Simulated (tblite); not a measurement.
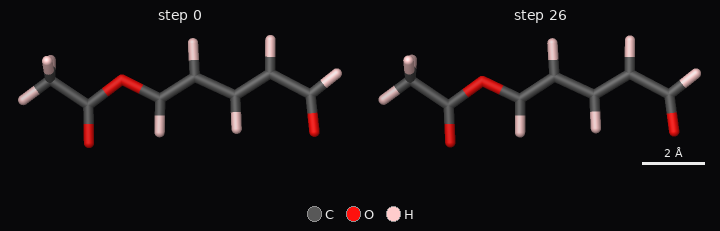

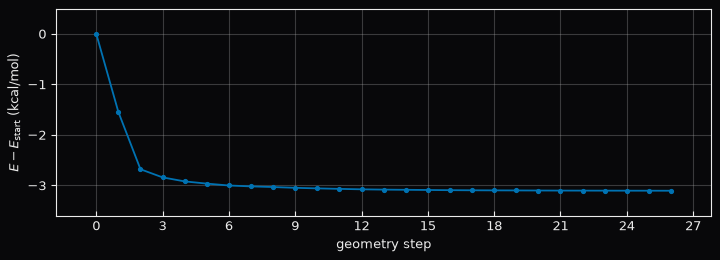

First and last geometry of a relaxation of C₇H₈O₃, with the history of the run. Style: stick. Shown face on.

Level of theory: tblite 0.8.0, GFN2-xTB geometry optimisation, gas phase. 

> Read the history and describe the run.

It converged. The atom that moves furthest after the best rigid fit is an O atom (0.051 Å). Largest moves by element: O 0.051 Å, H 0.045 Å, C 0.037 Å. Some distances before and after: C–O 1.396 → 1.361 Å, C–O 1.228 → 1.198 Å, C–C 1.483 → 1.456 Å, C–C 1.450 → 1.430 Å. Bond angles that change, for instance: O–C–O 126.3° → 123.3°, C–O–C 116.1° → 118.5°, H–C–H 107.8° → 110.1°. After 26 geometry steps the energy has fallen by 3.10 kcal/mol.

Timing: the GFN2-xTB geometry optimisation behind this (18 atoms in its input) took 0.18 s of wall time on one thread of Arm Neoverse V1, with a peak memory of 0.18 GiB. The host was shared with other jobs.
